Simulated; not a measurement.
# ZrMn2: a trial structure relaxed, part 2 of 3

Aim: relax ZrMn2 from this start, rutile type (P4_2/mnm, No. 136), and see where it ends.

DFT PBE, scalar-relativistic, plane waves, PAW. Earlier steps stand in the parts before.

## Step 3: Rough relaxation on the coarse mesh

input.yaml reads:

```yaml
crystal:
  lattice:
    - [5.1722140063, 0.0, 0.0]
    - [0.0, 5.1722140063, 0.0]
    - [0.0, 0.0, 3.3314282204]
  atoms:
    - { symbol: Zr, position: [0.0, 0.0, 0.0], spin: -0.26 }
    - { symbol: Zr, position: [0.5, 0.5, 0.5], spin: -0.26 }
    - { symbol: Mn, position: [0.306, 0.306, 0.0], spin: 2.24 }
    - { symbol: Mn, position: [0.194, 0.806, 0.5], spin: 2.24 }
    - { symbol: Mn, position: [0.694, 0.694, 0.0], spin: 2.24 }
    - { symbol: Mn, position: [0.806, 0.194, 0.5], spin: 2.24 }
basis:
  ecutwfc: 420
kpoints:
  mp_grid: { grid: [4, 4, 6] }
hamiltonian:
  xc: pbe
scf:
  occupations: { method: gaussian, width: 0.1 }
  lower_state_search: "off"
output:
  forces: true
  stress: true
  eigenvalues: true
  populations: true
magnetization:
  spin_polarized: true
relax:
  adjacent_minimum: "off"
  f_tol: 0.04
  max_steps: 70
  cell: { stress_tol: 0.4 }
```

Run with:

```
$ dft run input.yaml --threads 1 --pin off --max-ram 2560MiB --backend cpu --events-out ev --progress --plain --runs-dir out
```

Output:

```text
Warning: RAYON_NUM_THREADS=1 ignored (pool sized by the plan → 1); use --threads N
Engine: dft, x86_64-unknown-linux-gnu
Pseudopotentials: kind: paw
Pseudopotential: Zr, paw, valence charge 12, recommended cutoff 420 eV (normal), Zr.paw
Pseudopotential: Mn, paw, valence charge 15, recommended cutoff 420 eV (normal), Mn.paw
Functional definition: PBE
  parameter kappa = 0.804
  parameter beta = 0.06672455060314922
  exchange = pbe_x(kappa = kappa, mu = beta*pi^2/3)
  correlation = pbe_c(beta = beta)
Crystal: 6 atoms, lattice volume = 89.122 Å³
Basis set: ecut = 420 eV, 1787 PW (Γ), exchange–correlation on 72×72×48 points (8 copies of the dense FFT grid, shifted against one another)
Bands: 57, of which v1, the nominal top of the filled ones, is band 42 counted from 1 (41 counted from 0)
Symmetry: 16 space group operations
Space group: P42/mnm (ITA 136), of the structure as read, at distance tolerance 4.5e-5 Å
Magnetic group: BNS 136.495 (UNI 1155), of the structure as read, at distance tolerance 4.5e-5 Å
k-points: 24 of 96
Non-local potential: Zr, projectors of the file, l = 0: 3, l = 1: 2, l = 2: 2, l = 3: 2
Non-local potential: Mn, projectors of the file, l = 0: 3, l = 1: 2, l = 2: 3, l = 3: 1
PAW form: soft (Blöchl's): semilocal exchange-correlation on the pseudo side does not see the compensation charge
PAW one-centre angular grid: Zr, 590 points (default); XC on 64 Gauss nodes
PAW one-centre angular grid: Mn, 590 points (default); XC on 64 Gauss nodes
Initial density: superposition of atomic densities (chi_scale 0.1, normalization cell)
Starting moments: Σ|m| = 9.48 μB on 6 of 6 sites
Initial wavefunctions: pseudopotential atomic-orbital guess
Functional: x = pbe(κ = 0.804, μ = 0.2195149727645171), c = pbe(β = 0.06672455060314922)
SCF iter   1: F=—  HF=-23950.904441 eV  |F-HF|=—  |Δ(HF+E_count)|=         —  Δρ=4.91e-2 (↑3.64e-2 ↓4.91e-2)  dr2=7.15e0  dr2_m=2.29e-1  M=7.582 μB ∫|m|=8.755 μB  β_m=1.00  ethr=3.10e-3  ⟨swp⟩=5.5  Hψ=9165  notcnv=0  defer=2
preconditioner: auto → Kerker (q_TF=auto, 2.702 Å⁻¹)  [metal: Δε(μ)=0.006 eV  Ē_g=11.003 eV  σ=0.100 eV  W_gap=0.03  n_scr=30 (ndim 8)  ℏωp=27.3 eV  f_vac=0.000  D(μ)=7.46/eV (n_scr^D=80)]
spin=Collinear: Kerker preconditioning applied to the charge; magnetization (m = ρ↑ − ρ↓) channel mixes plain (no charge-response kernel on spin).
SCF iter   2: F=—  HF=-23950.433334 eV  |F-HF|=—  |Δ(HF+E_count)|=   4.71e-1  Δρ=2.67e-2 (↑2.67e-2 ↓2.52e-2)  dr2=3.77e0  dr2_m=5.73e-2  M=7.677 μB ∫|m|=9.231 μB  β_m=1.00  ethr=3.10e-3  ⟨swp⟩=2.5  Hψ=4413  notcnv=0  defer=277
SCF iter   3: F=—  HF=-23949.668060 eV  |F-HF|=—  |Δ(HF+E_count)|=   7.65e-1  Δρ=1.73e-2 (↑1.73e-2 ↓1.39e-2)  dr2=1.52e0  dr2_m=1.19e-2  M=7.745 μB ∫|m|=9.410 μB  β_m=1.00  ethr=3.10e-3  ⟨swp⟩=2.0  Hψ=3180  notcnv=0  defer=277
SCF iter   4: F=—  HF=-23949.181927 eV  |F-HF|=—  |Δ(HF+E_count)|=   4.86e-1  Δρ=8.11e-3 (↑6.81e-3 ↓8.11e-3)  dr2=9.83e-2  dr2_m=3.75e-3  M=7.817 μB ∫|m|=9.477 μB  β_m=0.30  ethr=1.81e-3  ⟨swp⟩=2.1  Hψ=4189  notcnv=0  defer=283
SCF iter   5: F=—  HF=-23949.214259 eV  |F-HF|=—  |Δ(HF+E_count)|=   3.23e-2  Δρ=3.23e-3 (↑2.88e-3 ↓3.23e-3)  dr2=1.29e-2  dr2_m=3.89e-3  M=7.846 μB ∫|m|=9.513 μB  β_m=0.30  ethr=1.17e-4  ⟨swp⟩=2.0  Hψ=3963  notcnv=0  defer=283
SCF iter   6: F=—  HF=-23949.230443 eV  |F-HF|=—  |Δ(HF+E_count)|=   1.62e-2  Δρ=3.06e-3 (↑2.45e-3 ↓3.06e-3)  dr2=8.60e-3  dr2_m=2.96e-3  M=7.858 μB ∫|m|=9.538 μB  β_m=1.00  ethr=1.54e-5  ⟨swp⟩=1.5  Hψ=2633  notcnv=0  defer=283
SCF iter   7: F=—  HF=-23949.233044 eV  |F-HF|=—  |Δ(HF+E_count)|=   2.60e-3  Δρ=8.90e-4 (↑8.90e-4 ↓5.49e-4)  dr2=5.50e-4  dr2_m=2.17e-4  M=7.869 μB ∫|m|=9.570 μB  β_m=1.00  ethr=1.02e-5  ⟨swp⟩=2.1  Hψ=3391  notcnv=0  defer=283
SCF iter   8: F=—  HF=-23949.238109 eV  |F-HF|=—  |Δ(HF+E_count)|=   5.06e-3  Δρ=8.07e-4 (↑8.07e-4 ↓3.58e-4)  dr2=6.15e-4  dr2_m=9.27e-5  M=7.873 μB ∫|m|=9.589 μB  β_m=0.30  ethr=6.55e-7  ⟨swp⟩=2.0  Hψ=3869  notcnv=0  defer=283
Mixer restart at iter 8: flushing history
spin-set hold released at iteration 8 (site moments contracting): the magnetisation degrees of freedom join the quasi-Newton model from the next iteration; the mixer history was flushed
SCF iter   9: F=—  HF=-23949.241313 eV  |F-HF|=—  |Δ(HF+E_count)|=   3.20e-3  Δρ=6.80e-4 (↑6.80e-4 ↓3.10e-4)  dr2=2.57e-4  dr2_m=1.29e-4  M=7.876 μB ∫|m|=9.599 μB  β_m=0.65  ethr=6.55e-7  ⟨swp⟩=1.5  Hψ=2668  notcnv=0  defer=283
SCF iter  10: F=—  HF=-23949.244649 eV  |F-HF|=—  |Δ(HF+E_count)|=   3.34e-3  Δρ=6.50e-4 (↑6.50e-4 ↓1.22e-4)  dr2=2.53e-4  dr2_m=1.06e-4  M=7.884 μB ∫|m|=9.632 μB  β_m=0.75  ethr=3.06e-7  ⟨swp⟩=2.0  Hψ=4481  notcnv=0  defer=283
SCF iter  11: F=—  HF=-23949.244675 eV  |F-HF|=—  |Δ(HF+E_count)|=   2.54e-5  Δρ=4.95e-4 (↑1.73e-4 ↓4.95e-4)  dr2=3.45e-4  dr2_m=2.36e-5  M=7.886 μB ∫|m|=9.639 μB  β_m=0.72  ethr=3.01e-7  ⟨swp⟩=2.0  Hψ=3823  notcnv=0  defer=283
SCF iter  12: F=—  HF=-23949.244648 eV  |F-HF|=—  |Δ(HF+E_count)|=   2.64e-5  Δρ=1.26e-4 (↑2.81e-5 ↓1.26e-4)  dr2=1.78e-5  dr2_m=2.17e-6  M=7.887 μB ∫|m|=9.645 μB  β_m=0.86  ethr=3.01e-7  ⟨swp⟩=2.0  Hψ=3091  notcnv=0  defer=283
SCF iter  13: F=—  HF=-23949.244654 eV  |F-HF|=—  |Δ(HF+E_count)|=   5.97e-6  Δρ=1.08e-5 (↑1.08e-5 ↓5.32e-6)  dr2=1.21e-7  dr2_m=2.97e-8  M=7.887 μB ∫|m|=9.647 μB  β_m=0.92  ethr=2.12e-8  ⟨swp⟩=1.5  Hψ=3136  notcnv=0  defer=283
SCF iter  14: F=—  HF=-23949.244654 eV  |F-HF|=—  |Δ(HF+E_count)|=   6.61e-8  Δρ=9.22e-6 (↑9.22e-6 ↓6.44e-6)  dr2=1.87e-7  dr2_m=2.10e-9  M=7.887 μB ∫|m|=9.647 μB  β_m=0.92  ethr=1.19e-10  ⟨swp⟩=9.8  Hψ=10817  notcnv=0
iter 15 did not close the SCF: its close was put off until two iterations running show no level that it waits for move by more than its bar (scf_convergence_deferred on its scf_iter line)
SCF iter  15: F=-23949.244654 eV  HF=-23949.244654 eV  |F-HF|=2.49e-9  |Δ(HF+E_count)|=   2.34e-8  Δρ=1.07e-6 (↑9.74e-7 ↓1.07e-6)  dr2=4.30e-9  dr2_m=4.99e-11  M=7.887 μB ∫|m|=9.648 μB  β_m=0.96  ethr=1.19e-10  ⟨swp⟩=2.1  Hψ=7620  notcnv=0
SCF iter  16: F=-23949.244654 eV  HF=-23949.244654 eV  |F-HF|=5.71e-10  |Δ(HF+E_count)|=  4.80e-10  Δρ=5.64e-7 (↑5.64e-7 ↓3.71e-7)  dr2=7.19e-10  dr2_m=1.02e-11  M=7.887 μB ∫|m|=9.648 μB  ethr=5.12e-12  ⟨swp⟩=1.5  Hψ=5826  notcnv=0
SCF 1 converged in 16 iterations: F = -23949.244654 eV  dr2 = 7.19e-10
relax step   1: F+E_penalty+E_count = -23949.24465424 eV  Δ(F+E_penalty+E_count) = +0.000e0 eV  max|allowed force component| = 1.093e0 eV/Å  Δτ_max = 0.0000 Å  P = +43.783 GPa  Ω = 89.122 Å³  (16 SCF iters, dr2 threshold 1.00e-7 eV, accepted)
[... from here on, the SCF cycles and remarks between the steps are left out ...]
relax step   2: F+E_penalty+E_count = -23951.40761192 eV  Δ(F+E_penalty+E_count) = -2.163e0 eV  max|allowed force component| = 5.149e-1 eV/Å  Δτ_max = 0.0090 Å  P = +25.459 GPa  Ω = 98.246 Å³  energy of the carried Pulay correction = -4.032e-3 eV  (8 SCF iters, dr2 threshold 6.00e-7 eV, accepted)
relax step   3: F+E_penalty+E_count = -23952.66196909 eV  Δ(F+E_penalty+E_count) = -1.254e0 eV  max|allowed force component| = 1.413e-1 eV/Å  Δτ_max = 0.0040 Å  P = +13.821 GPa  Ω = 107.211 Å³  energy of the carried Pulay correction = -7.632e-3 eV  (9 SCF iters, dr2 threshold 6.00e-7 eV, accepted)
relax step   4: F+E_penalty+E_count = -23953.28800079 eV  Δ(F+E_penalty+E_count) = -6.260e-1 eV  max|allowed force component| = 7.700e-2 eV/Å  Δτ_max = 0.0113 Å  P = +6.479 GPa  Ω = 114.659 Å³  energy of the carried Pulay correction = -1.038e-2 eV  (8 SCF iters, dr2 threshold 6.00e-7 eV, accepted)
relax step   5: F+E_penalty+E_count = -23953.66919451 eV  Δ(F+E_penalty+E_count) = -3.812e-1 eV  max|allowed force component| = 1.743e-1 eV/Å  Δτ_max = 0.0461 Å  P = +4.154 GPa  Ω = 116.324 Å³  energy of the carried Pulay correction = -1.097e-2 eV  (8 SCF iters, dr2 threshold 6.00e-7 eV, accepted)
relax step   6: F+E_penalty+E_count = -23953.97717085 eV  Δ(F+E_penalty+E_count) = -3.080e-1 eV  max|allowed force component| = 1.166e-1 eV/Å  Δτ_max = 0.0463 Å  P = +1.710 GPa  Ω = 117.896 Å³  energy of the carried Pulay correction = -1.152e-2 eV  (8 SCF iters, dr2 threshold 6.00e-7 eV, accepted)
relax step   7: F+E_penalty+E_count = -23954.13016129 eV  Δ(F+E_penalty+E_count) = -1.530e-1 eV  max|allowed force component| = 4.071e-2 eV/Å  Δτ_max = 0.0517 Å  P = -0.457 GPa  Ω = 118.136 Å³  energy of the carried Pulay correction = -1.160e-2 eV  (8 SCF iters, dr2 threshold 6.00e-7 eV, accepted)
relax step   8: F+E_penalty+E_count = -23954.16212800 eV  Δ(F+E_penalty+E_count) = -3.197e-2 eV  max|allowed force component| = 7.289e-2 eV/Å  Δτ_max = 0.0062 Å  P = -0.786 GPa  Ω = 115.979 Å³  energy of the carried Pulay correction = -1.085e-2 eV  (7 SCF iters, dr2 threshold 6.00e-7 eV, accepted)
relax step   9: F+E_penalty+E_count = -23954.16685901 eV  Δ(F+E_penalty+E_count) = -4.731e-3 eV  max|allowed force component| = 1.137e-1 eV/Å  Δτ_max = 0.0017 Å  P = -0.427 GPa  Ω = 114.516 Å³  energy of the carried Pulay correction = -1.033e-2 eV  (6 SCF iters, dr2 threshold 6.00e-7 eV, accepted)
relax step  10: F+E_penalty+E_count = -23954.16941880 eV  Δ(F+E_penalty+E_count) = -2.560e-3 eV  max|allowed force component| = 7.996e-2 eV/Å  Δτ_max = 0.0114 Å  P = -0.687 GPa  Ω = 114.340 Å³  energy of the carried Pulay correction = -1.027e-2 eV  (7 SCF iters, dr2 threshold 6.00e-7 eV, accepted)
relax step  11: F+E_penalty+E_count = -23954.17213320 eV  Δ(F+E_penalty+E_count) = -2.714e-3 eV  max|allowed force component| = 3.982e-2 eV/Å  Δτ_max = 0.0108 Å  P = +0.426 GPa  Ω = 113.385 Å³  energy of the carried Pulay correction = -9.928e-3 eV  (6 SCF iters, dr2 threshold 6.00e-7 eV, accepted)
relax step  12: F+E_penalty+E_count = -23954.17295394 eV  Δ(F+E_penalty+E_count) = -8.207e-4 eV  max|allowed force component| = 2.661e-3 eV/Å  Δτ_max = 0.0044 Å  P = +0.033 GPa  Ω = 113.833 Å³  energy of the carried Pulay correction = -1.009e-2 eV  (6 SCF iters, dr2 threshold 6.00e-7 eV, accepted)
relax step  13: F+E_penalty+E_count = -23954.85204567 eV  Δ(F+E_penalty+E_count) = -6.791e-1 eV  max|allowed force component| = 2.811e-2 eV/Å  Δτ_max = 0.0000 Å  P = +6.414 GPa  Ω = 113.833 Å³  stress off target by 1.68e1 GPa  SCF on the basis re-selected at this cell (its energy is not comparable with the rows above)  (9 SCF iters)
relax step  14: F+E_penalty+E_count = -23955.24077677 eV  Δ(F+E_penalty+E_count) = -3.887e-1 eV  max|allowed force component| = 1.272e-1 eV/Å  Δτ_max = 0.0334 Å  P = +4.149 GPa  Ω = 116.977 Å³  energy of the carried Pulay correction = -9.077e-4 eV  (10 SCF iters, dr2 threshold 6.00e-7 eV, accepted)
relax step  15: F+E_penalty+E_count = -23955.50787878 eV  Δ(F+E_penalty+E_count) = -2.671e-1 eV  max|allowed force component| = 4.778e-2 eV/Å  Δτ_max = 0.0029 Å  P = +2.080 GPa  Ω = 119.180 Å³  energy of the carried Pulay correction = -1.701e-3 eV  (7 SCF iters, dr2 threshold 6.00e-7 eV, accepted)
relax step  16: F+E_penalty+E_count = -23955.66063519 eV  Δ(F+E_penalty+E_count) = -1.528e-1 eV  max|allowed force component| = 5.494e-2 eV/Å  Δτ_max = 0.0097 Å  P = +0.634 GPa  Ω = 119.971 Å³  energy of the carried Pulay correction = -2.027e-3 eV  (9 SCF iters, dr2 threshold 6.00e-7 eV, accepted)
relax step  17: F+E_penalty+E_count = -23955.70030454 eV  Δ(F+E_penalty+E_count) = -3.967e-2 eV  max|allowed force component| = 2.831e-2 eV/Å  Δτ_max = 0.0046 Å  P = -0.137 GPa  Ω = 119.913 Å³  energy of the carried Pulay correction = -2.011e-3 eV  (8 SCF iters, dr2 threshold 6.00e-7 eV, accepted)
relax step  18: F+E_penalty+E_count = -23955.71609326 eV  Δ(F+E_penalty+E_count) = -1.579e-2 eV  max|allowed force component| = 2.828e-2 eV/Å  Δτ_max = 0.0000 Å  P = +0.078 GPa  Ω = 119.913 Å³  stress off target by 4.81e-1 GPa  SCF on the basis re-selected at this cell (its energy is not comparable with the rows above)  (7 SCF iters)
relax step  19: F+E_penalty+E_count = -23955.71701854 eV  Δ(F+E_penalty+E_count) = -9.253e-4 eV  max|allowed force component| = 6.970e-3 eV/Å  Δτ_max = 0.0020 Å  P = -0.004 GPa  Ω = 119.968 Å³  energy of the carried Pulay correction = -8.783e-6 eV  (6 SCF iters, dr2 threshold 5.78e-7 eV, accepted)
relax step  20: F+E_penalty+E_count = -23955.71703419 eV  Δ(F+E_penalty+E_count) = -1.565e-5 eV  max|allowed force component| = 6.855e-3 eV/Å  Δτ_max = 0.0000 Å  P = -0.005 GPa  Ω = 119.968 Å³  stress off target by 9.87e-3 GPa  SCF on the basis re-selected at this cell (its energy is not comparable with the rows above)  (4 SCF iters)
basis re-selected at this cell: Δ(F+E_penalty+E_count) = -1.565e-5 eV, ΔP = -0.001 GPa vs the last step (what re-selecting the basis moved, of the pressure what is left beyond the Pulay correction that the steps carried, after the strain that the cell walked since its last selection, with what the two solves' SCF thresholds leave and, on support functions, any second-order correction that the steps lacked; it is no measure of the basis error at this ecutwfc). This SCF's stress stands 9.87e-3 GPa from its target on what of the cell is left free (relax.cell.stress_tol is 4.00e-1 GPa) and its largest allowed force component is 6.86e-3 eV/Å (relax.f_tol is 4.00e-2 eV/Å): within both
SCF converged after 4 iterations
Magnetization: 10.0489 μB (47.0245 up, 36.9755 down)
Absolute magnetization: 12.9778 μB (∫|ρ↑−ρ↓|, with the PAW one-centre terms)
Spin contamination: 0.9404 ħ² per cell (⟨S²⟩ above its minimum at these occupations)
Per-site moments (μB) at R_I (Å): [(-0.3167182794805374, 0.9533444891907844), (-0.3167182794805374, 0.953344489190785), (2.6395073426340154, 0.9339097319156624), (2.639507342634014, 0.9339097319156613), (2.639507342634016, 0.9339097319156624), (2.639507342634013, 0.9339097319156613)]
Free energy (F): -23955.717034 eV
Harris-Foulkes:  -23955.717034 eV  (|F-HF|=6.33e-10)
Internal energy: -23955.694268 eV  (E = F + TS)
E sigma→0 (E₀):  -23955.705651 eV
Entropy (-TS):   -0.022766 eV (-3.794 meV/atom)
Fermi energy:    11.817540 eV
--- Per-component energies (eV) ---
  E_band       = -1355.229571
  E_kinetic    = 1892.080392
  E_local      = -10850.595478  (includes V_loc(G=0)·N_el)
  E_nonlocal   = 1153.739988
  E_hartree    = 4396.226222
  E_xc         = -772.218021
  E_vxc        = -956.063162  (∫ρ·V_xc dr)
  E_paw        = -11126.880973  (= ΣΔE_a)
  E_vpaw       = -1386.847564  (= ΣTr[D̂ρ^β])
  E_aug_tail   = 0.000011  (compensation charges beyond the density's cutoff)
  E_ewald      = -8648.046409
  E_smearing   = -0.022766  (= −TS)
  E_closure    = 0.000000  (closes the sum)
  Σ components = -23955.717034   (vs F -23955.717034, Δ=0.00e0)
--- Forces (eV/Å), atoms counted from 1 ---
  atom   1  Zr     0.00000000    -0.00000000     0.00000000
  atom   2  Zr     0.00000000     0.00000000     0.00000000
  atom   3  Mn     0.00685538     0.00685538     0.00000000
  atom   4  Mn    -0.00685538     0.00685538     0.00000000
  atom   5  Mn    -0.00685538    -0.00685538     0.00000000
  atom   6  Mn     0.00685538    -0.00685538     0.00000000
  max |Σ_I F_I| component: 8.33e-17 eV/Å
--- Stress (GPa, compression-positive) ---
       -0.009868       0.000000       0.000000
        0.000000      -0.009868       0.000000
        0.000000       0.000000       0.004562
  P = ⅓ Tr σ = -0.0051 GPa (-0.051 kbar)
--- Band table (eV; the first three rows and the last of 48) ---
  k-point 0 ↑: bands = ["-68.3680", "-68.3668", "-68.2991", "-68.2991", "-37.3496", "-37.2822", "-37.2287", "-37.2287", "-37.2085", "-37.1968", "-37.1856", "-37.1809", "-37.1497", "-37.1497", "-36.7609", "-36.7609", "-36.3361", "-36.2657", "-14.6556", "-14.6556", "-14.5183", "-14.5081", "-14.4607", "-14.4607", "6.0083", "8.0172", "8.5787", "9.1082", "9.1202", "9.1202", "9.1809", "9.1958", "9.3162", "9.3162", "9.6294", "9.6917", "9.7624", "10.1776", "10.5025", "10.5322", "10.5322", "10.7252", "10.8490", "10.8490", "11.3389", "11.3389", "12.3636", "12.7556", "12.7556", "12.8868", "13.1535", "13.5682", "14.4548", "14.4548", "14.6459", "15.1622", "15.4539"]
[... 3 lines left out ...]
--- Relaxed structure (17 steps of the walk, 17 accepted, 3 SCFs on fresh bases) ---
  F+E_penalty+E_count = -23955.71703419 eV   max|allowed force component| = 6.855e-3 eV/Å   (the final SCF, on the basis selected at the relaxed cell)
  cell:  # Å, volume = 119.9677 Å³
    - [4.869349359226505, 1.8955769536127044e-33, 0.0]
    - [7.247794234401516e-34, 4.869349359226505, 0.0]
    - [0.0, 0.0, 5.059673281490379]
  atoms:
    - { symbol: Zr, position: [-5.170639411942498e-19, 3.1443077505055706e-19, 0.0] }
    - { symbol: Zr, position: [0.5, 0.5, 0.5] }
    - { symbol: Mn, position: [0.3356139273509103, 0.3356139273509103, 0.0] }
    - { symbol: Mn, position: [0.16438607264908967, 0.8356139273509106, 0.5] }
    - { symbol: Mn, position: [0.6643860726490897, 0.6643860726490897, 0.0] }
    - { symbol: Mn, position: [0.8356139273509106, 0.16438607264908967, 0.5] }
--- Löwdin populations: 6 sites ---
  site symbol       q [e]    m [muB]
     0     Zr     12.1625    -0.9108
     1     Zr     12.1625    -0.9108
     2     Mn     14.7515     3.0044
     3     Mn     14.7515     3.0044
     4     Mn     14.7515     3.0044
     5     Mn     14.7515     3.0044
  spilling = 0.007964 (of n_electrons = 84.000000)
```

Wall time 4.3 min (1 thread of INTEL XEON PLATINUM 8581C at 2.10GHz (Emerald Rapids), shared host); peak memory 0.61 GiB.

Step by step:

| step | E - E(step 1) (eV/cell) | largest force component (eV/Å) | pressure (GPa) | volume (Å³) |
| --- | --- | --- | --- | --- |
| 1 | 0.0000 | 1.0926 | 43.78 | 89.12 |
| 2 | -2.1630 | 0.5149 | 25.46 | 98.25 |
| 3 | -3.4173 | 0.1413 | 13.82 | 107.21 |
| 4 | -4.0433 | 0.0770 | 6.48 | 114.66 |
| 5 | -4.4245 | 0.1743 | 4.15 | 116.32 |
| 6 | -4.7325 | 0.1166 | 1.71 | 117.90 |
| 7 | -4.8855 | 0.0407 | -0.46 | 118.14 |
| 8 | -4.9175 | 0.0729 | -0.79 | 115.98 |
| 9 | -4.9222 | 0.1137 | -0.43 | 114.52 |
| 10 | -4.9248 | 0.0800 | -0.69 | 114.34 |
| 11 | -4.9275 | 0.0398 | 0.43 | 113.38 |
| 12 | -4.9283 | 0.0027 | 0.03 | 113.83 |
| 13 | -5.6074 | 0.0281 | 6.41 | 113.83 |
| 14 | -5.9961 | 0.1272 | 4.15 | 116.98 |
| 15 | -6.2632 | 0.0478 | 2.08 | 119.18 |
| 16 | -6.4160 | 0.0549 | 0.63 | 119.97 |
| 17 | -6.4557 | 0.0283 | -0.14 | 119.91 |
| 18 | -6.4714 | 0.0283 | 0.08 | 119.91 |
| 19 | -6.4724 | 0.0070 | 0.00 | 119.97 |
| 20 | -6.4724 | 0.0069 | -0.01 | 119.97 |

Step 1 is the start. Steps 13, 18, 20 each repeat the geometry before them on a plane-wave basis chosen anew, so the energy can jump there without any move.

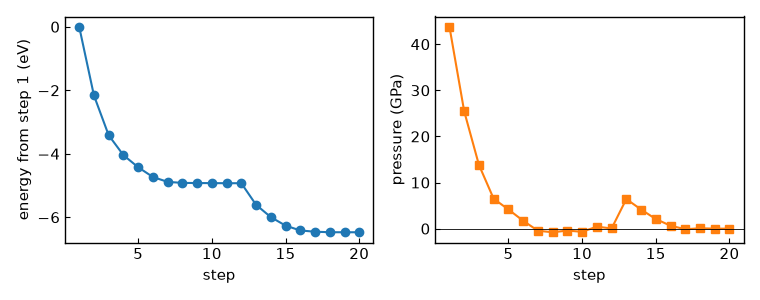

Energy and pressure along the relaxation.

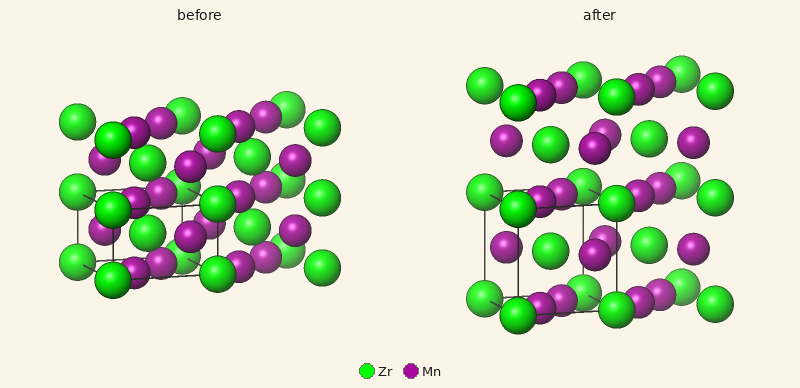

Before and after, at one scale.

|  | before | after | change |
| --- | --- | --- | --- |
| a (Å) | 5.172 | 4.869 | -5.9 % |
| b (Å) | 5.172 | 4.869 | -5.9 % |
| c (Å) | 3.331 | 5.060 | +51.9 % |
| volume (Å³/atom) | 14.85 | 19.99 | +34.6 % |
| shortest distance (Å) | 2.188 | 2.264 | +3.5 % |
| space group (0.01 Å) | P4_2/mnm | P4_2/mnm | same |

The run keeps the 16 symmetry operations of the start, so it could not have lowered the symmetry.

Site by site:

```tsv
atom	moment in the atom's sphere (μB)	Löwdin electrons
Zr1	-0.32	12.16
Zr2	-0.32	12.16
Mn3	2.64	14.75
Mn4	2.64	14.75
Mn5	2.64	14.75
Mn6	2.64	14.75
```

The Löwdin counts miss 0.67 of the 84 electrons, which the atomic orbitals do not span, so they are no charges.

(Part 2 of 3 ends here.)
